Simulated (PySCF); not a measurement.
# C9H13F: what the fields show

Input

```
{"job": {"xc": "PBE0", "basis": "6-31G*", "kind": "nmr", "pop": true}, "charge": 0, "multiplicity": 1}
C      2.498515     0.787131     0.870940
C      2.183229     0.596830    -0.405217
C      1.167619    -0.307577    -0.927655
C      1.001316    -0.427747    -2.244746
C      0.298093    -1.068874     0.033923
C     -0.806349    -0.167987     0.623154
C     -1.605341    -0.927286     1.682582
C     -1.714145     0.287939    -0.475009
C     -1.766101     1.530968    -0.907541
F     -2.585556     1.903174    -1.909390
H      3.271627     1.479966     1.157147
H      2.015347     0.266739     1.680065
H      2.721017     1.151127    -1.164610
H      1.602023     0.126131    -2.946355
H      0.262084    -1.085361    -2.668854
H      0.902840    -1.470815     0.848171
H     -0.170991    -1.907134    -0.483879
H     -0.337789     0.707866     1.081224
H     -2.394582    -0.296730     2.085373
H     -2.060657    -1.816228     1.251439
H     -0.958239    -1.234484     2.501010
H     -2.340608    -0.462917    -0.934882
H     -1.188103     2.362254    -0.530982
```

Launched as:

```sh
OMP_NUM_THREADS=1 python ens_run.py task.json out
```

Geometry: GFN2-xTB.

These are results of PySCF 2.14.0, PBE0/6-31G*, SCF density, gas phase, non-relativistic, not measurements.

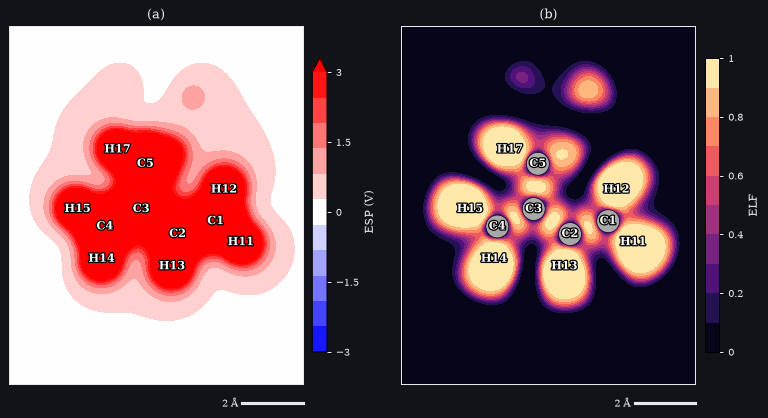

Figure 1. (a) electrostatic potential; (b) ELF on the plane of atoms C1, C2 and C3. Grey discs cover the atomic cores in the ELF map.

### Describe what can be read from this map.

- The plane passes through C and H nuclei.
- C–C (1.33 Å): the ELF peaks at about 0.95 between the atoms (a short, multiple covalent bond).
- C–H (1.08 Å): the ELF climbs to about 1 towards the hydrogen, as it does in any bond to H (a covalent bond by its length).
- C–C (1.46 Å): the ELF peaks at about 0.95 between the atoms, as expected for a covalent bond.
- C–C (1.50 Å): the ELF peaks at about 0.95 between the atoms, as expected for localised, covalent bonding.
- The potential has no marked negative region in this plane.

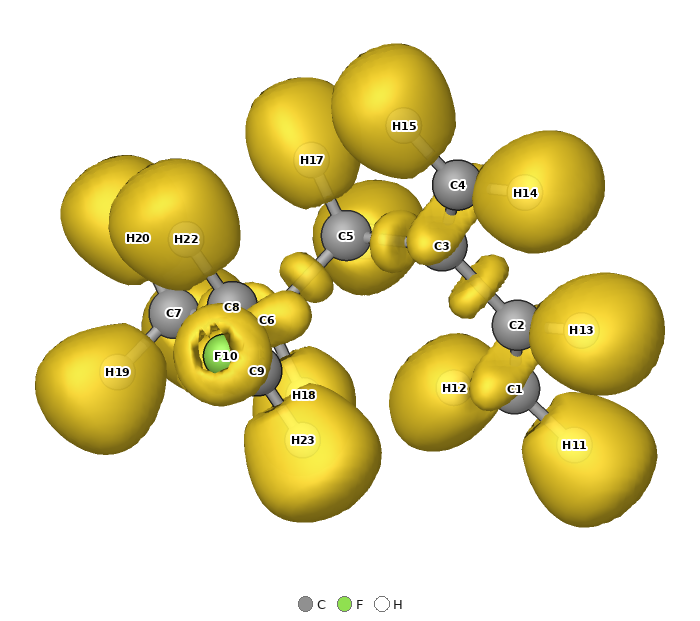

Figure 2. Isosurface of the ELF at 0.85 (yellow), seen from one side. Only the valence region is drawn (cores and ρ < 0.01 e/Å³ removed).

### What do the ELF domains correspond to?

At this value the surface marks out eight regions between bonded C–C atoms (shared pairs), 13 regions around hydrogen nuclei and one region wrapped around F (its lone pairs, merged into a ring or cap). Profiles from the grid: C–C (1.32 Å): the ELF peaks at about 0.95 between the atoms; a multiple bond. C–F (1.35 Å): the ELF peaks at about 0.85 between the atoms: a polar covalent bond.

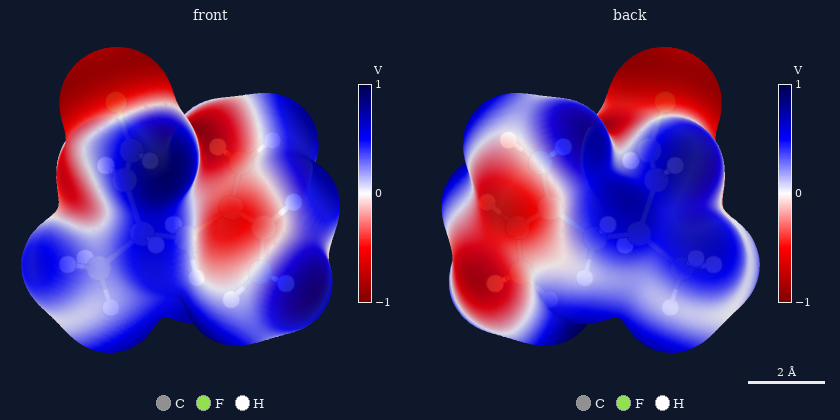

Figure 3. The molecular electrostatic potential painted on the density surface at 0.002 e/bohr³, seen from the front and from behind; the colour scale runs from red (negative) to blue (positive).

### Describe the electrostatic potential map.

The most negative region (about −0.9 V) lies over C4, C9 and F10, the most positive (about +0.9 V) over H12 and H23.

### What dipole moment does the calculation give?

Its dipole moment is 1.42 D.

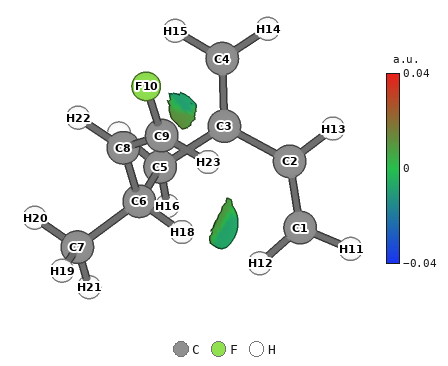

Figure 4. Non-covalent interaction (NCI) plot: the surface where the reduced density gradient is 0.4, for densities under 0.05 a.u., coloured by sign(λ₂)ρ; seen at a tilt.

### What holds or crowds the atoms apart from the covalent bonds?

Between C8 and C9 on one side and C3 and C4 on the other: a weak contact, attractive (blue-green) on one side and crowded (olive to red) on the other; between H18 and C6 on one side and C1 and H12 on the other: a weak contact, attractive (blue-green) on one side and crowded (olive to red) on the other; near H12, H16 and C1: mostly steric crowding (olive to red).

Cost: the PBE0/6-31G* NMR shielding run behind this (23 atoms in its input) took 30 s of wall time on one thread of AMD EPYC 9R14, with a peak memory of 0.85 GiB. The host was shared, so the time is rough.
